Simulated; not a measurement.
# BF2 (SMILES F[B]F): USVWN5/STO-3G

Aim: the electronic atomisation energy of BF2 at USVWN5/STO-3G, from 3 runs. 

The calculation is run with an electronic-structure code.

36 further runs of the same task are left out: 36 set aside as unsound or not needed.

## Step 1: Starting point

BF2: 3 atoms, total charge 0, spin state doublet. As SMILES, `F[B]F`. The shape is that of a PBE0-D4/def2-TZVP optimisation.

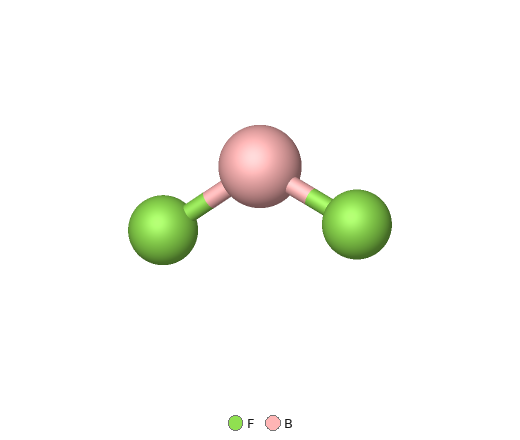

The structure, seen from a chosen angle (fluorine green, boron pink).

## Step 2: The energy at USVWN5/STO-3G

File molecule.yaml:

```yaml
crystal:
  periodic: [false, false, false]
  atoms:
    - symbol: F
      position_ang: [0.513100, -1.044300, 0.160000]
    - symbol: B
      position_ang: [0.279000, 0.240500, 0.181300]
    - symbol: F
      position_ang: [-0.802900, 0.738900, -0.354600]
basis:
  gaussian:
    orbitals: STO-3G
magnetization:
  spin_polarized: true
  initial_magnetization: 1
hamiltonian:
  xc: {name: SVWN5}
accuracy: high
```

Launch:

```console
$ dft run molecule.yaml --threads 1 --pin off --max-ram 2610MiB --events-out events.jsonl --progress --plain --runs-dir runs
```

The log of the run:

```text
Warning: RAYON_NUM_THREADS=1 ignored (pool sized by the plan → 1); use --threads N
Functional definition: SVWN5
  name "SVWN5"
  exchange = slater_x
  correlation = vwn5_c
250 factors; integrals over basis functions are off by at most 3.9e-8 eV
mean field evaluation 1: about -5979.9719 eV, gradient 5.5e0 eV
mean field evaluation 2: about -5979.9587 eV, gradient 6.5e0 eV
mean field evaluation 4: about -5980.2289 eV, gradient 6.6e-2 eV
mean field evaluation 8: about -5980.1905 eV, gradient 4.4e-3 eV
mean field evaluation 16: about -5980.1905 eV, gradient 5.1e-8 eV
mean field -5980.19047225 eV, -219.7679463363 hartree, gradient 5.1e-8 eV, S^2 0.751581; 0 other end points of the search recorded, 0 dependent functions left out
reference -5980.19047339 eV, -219.7679463783 hartree; 12, 11 occupied and 3, 4 virtual orbitals, 250 factors
Total energy: -5980.19047339 eV, -219.7679463783 hartree
```

Wall time 0.4 s (1 thread of Intel Xeon Platinum 8488C (Sapphire Rapids), shared host); peak memory 0.11 GiB.

## Step 3: The B atom, same level

File input.yaml:

```yaml
crystal:
  periodic: [false, false, false]
  atoms:
    - {symbol: B, position_ang: [0.000000, 0.000000, 0.000000]}
basis:
  gaussian: {orbitals: STO-3G}
accuracy: high
hamiltonian: {xc: {name: SVWN5}}
magnetization: {spin_polarized: true, initial_magnetization: 1}
```

Run the same way, it converges to -23.96406 Eh (log not shown).

## Step 4: The F atom at the same level

File in.yaml:

```yaml
basis:
  gaussian:
    orbitals: STO-3G
crystal:
  periodic: [false, false, false]
  atoms:
    - {symbol: F, position_ang: [0.000000, 0.000000, 0.000000]}
magnetization:
  spin_polarized: true
  initial_magnetization: 1
hamiltonian:
  xc: {name: SVWN5}
accuracy: high
```

Run the same way, it converges to -97.58875 Eh (log not shown).

## Step 5: Outcome

At USVWN5/STO-3G:

| quantity | value |
| --- | --- |
| molecule: total energy | -219.76795 Eh |
| molecule: ⟨S²⟩ | 0.752 |
| B atom: total energy | -23.96406 Eh |
| B atom: ⟨S²⟩ | 0.750 |
| F atom: total energy | -97.58875 Eh |
| F atom: ⟨S²⟩ | 0.750 |
| electronic atomisation energy | 17.045 eV |

What this shows: Taking the molecule apart into free atoms costs 17.04 eV (1645 kJ/mol), before zero-point energy and without spin-orbit coupling. In a minimal basis such a difference can be off by several eV, whatever the method.
